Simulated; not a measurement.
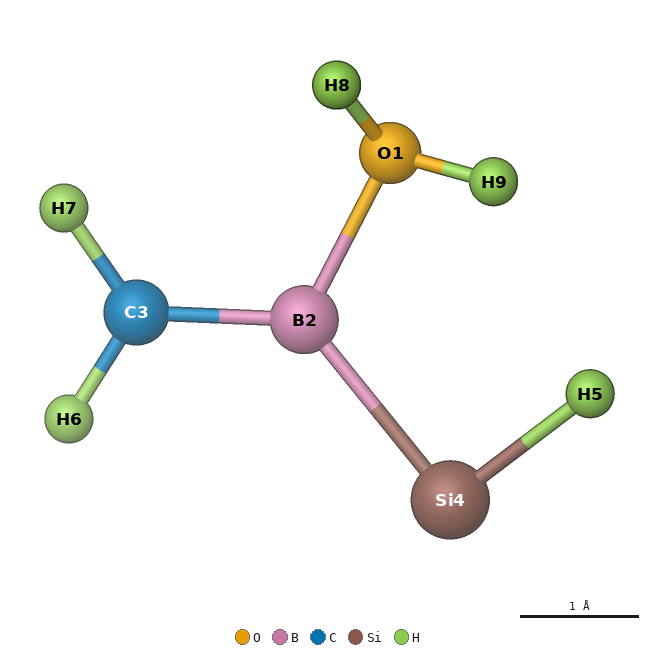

Orthographic view. Distant atoms are faded towards the background colour. Computed geometry: PBE0-D4/def2-TZVP optimisation. No frequency run is at hand to confirm it as a minimum.

Write the connection table.

O1: B2, H8, H9
B2: O1, C3, Si4
C3: B2, H6, H7
Si4: B2, H5
H5: Si4
H6: C3
H7: C3
H8: O1
H9: O1

The PBE0-D4/def2-TZVP run behind this (9 atoms in its input) took 2.2 min (wall time) on 2 threads of AMD EPYC 7571. The host was shared, so the time is rough. The program was a development build.
